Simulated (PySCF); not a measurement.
# Frequency calculation, with input and output: AlHSF2

AlHSF2, computed with RKS PBE0-D4/def2-TZVP, density fitting (PySCF 2.14.0).

The geometry comes from this level: PBE0-D4/def2-TZVP.

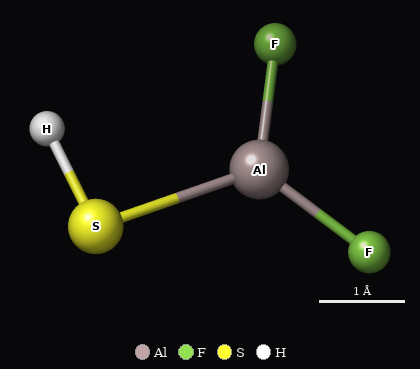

Fig. 1: The input geometry (ball-and-stick view, seen at a tilt). Sticks mark near contacts. Bond lengths as drawn: Al–F 1.64 Å, Al–S 2.15 Å and H–S 1.35 Å.

The input:
```python
import json, numpy as np
from pyscf import gto, scf, dft, mp, cc
EV, BOHR = 27.211386245988, 0.529177210903
mol = gto.M(atom="""
Al -0.726430 0.435685 -0.134687
F -0.742859 0.649048 -1.756176
F -0.431814 1.719035 0.838532
S -1.089644 -1.519425 0.690672
H -0.949915 -1.054490 1.945663
""", basis="def2-tzvp", charge=0, spin=0, max_memory=8670, verbose=0)
def mean_field(mol, dm=None):
    mf = dft.RKS(mol, xc="pbe0").density_fit()
    mf.conv_tol = 1e-9; mf.grids.level = 4
    mf.kernel(dm0=dm)
    if not mf.converged: mf = mf.newton().run(mf.mo_coeff, mf.mo_occ)
    assert mf.converged
    return mf
def d4(mol):
    from pyscf.dispersion.dftd4 import DFTD4Dispersion
    real = gto.M(atom=[(mol.atom_pure_symbol(i), mol.atom_coord(i)) for i in range(5)], unit='B', charge=mol.charge, spin=None, basis='def2-svp', verbose=0)
    r = DFTD4Dispersion(real, xc="pbe0", atm=True).get_dispersion(grad=True); return r["energy"], r["gradient"]
def energy_and_gradient(mol, dm=None):
    mf = mean_field(mol, dm); e, g = d4(mol)
    return mf, (mf.e_tot + e) * EV, (mf.nuc_grad_method().kernel()[:5] + g) * EV / BOHR
out = {}
from pyscf.hessian import thermo
mf = mean_field(mol); n = mol.natm; h = mf.Hessian().kernel(); x0 = mol.atom_coords()
for i in range(n):
    for a in range(3):
        g = []
        for s in (1, -1):
            x = x0.copy(); x[i, a] += s * 0.005; g.append(d4(mol.set_geom_(x, unit='B', inplace=False))[1])
        h[i, :, a, :] += (g[0] - g[1]) / 0.01
for i in range(n): h[i, i] -= h[i].sum(0)  # translational sum rule: the analytic Hessian lacks the grid's response
w = thermo.harmonic_analysis(mol, h, imaginary_freq=False)['freq_wavenumber']; r = w[w > 0] * 1.239842e-4; T = [298.15, 498.15, 698.15, 898.15]
print("Vibrations: " + " ".join(f"{a:.2f}" for a in w) + f" cm⁻¹, zero-point energy {r.sum() / 2:.6f} eV")
A = [r.sum() / 2 + 8.617333e-5 * t * np.log(1 - np.exp(-r / 8.617333e-5 / t)).sum() for t in T]
out.update(energy=(mf.e_tot + d4(mol)[0]) * EV, converged=True, hessian=(h.transpose(0, 2, 1, 3).reshape(3 * n, -1) * EV / BOHR**2).round(5).tolist(), temperatures=T, free_energy=A)
out['s2'] = mf.spin_square()[0]; out['nelec'] = mol.nelec
print(f"Total energy {out['energy']:.6f} eV, <S^2> {out['s2']:.4f}")
json.dump(out, open("out.json", "w"), default=float)
```

Launch command:
```bash
OMP_NUM_THREADS=4 python run.py
```

Output:
```
Vibrations: 158.07 228.50 255.36 263.82 481.86 668.42 816.44 942.71 2704.01 cm⁻¹, zero-point energy 0.404139 eV
Total energy -22878.849021 eV, <S^2> 0.0000
```

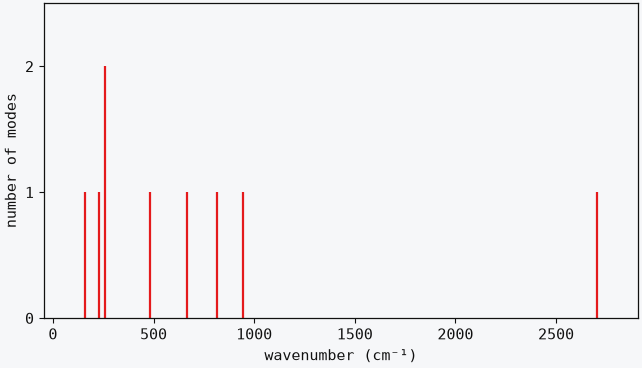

Fig. 2: Harmonic vibrational wavenumbers from the force constants; neighbouring modes closer than 12 cm⁻¹ are counted in one stick. 9 modes from 158 to 2704 cm⁻¹, none imaginary.

Results in brief:

```json
{"quantity": "outcome", "value": "converged"}
{"quantity": "total energy", "value": "−22878.8490 eV"}
{"quantity": "hardware", "value": "4 threads of AMD EPYC, 180 GiB of memory available, shared host"}
{"quantity": "wall time", "value": "2.6 min (CPU time 8.5 min)"}
{"quantity": "peak memory", "value": "1.9 GiB"}
```
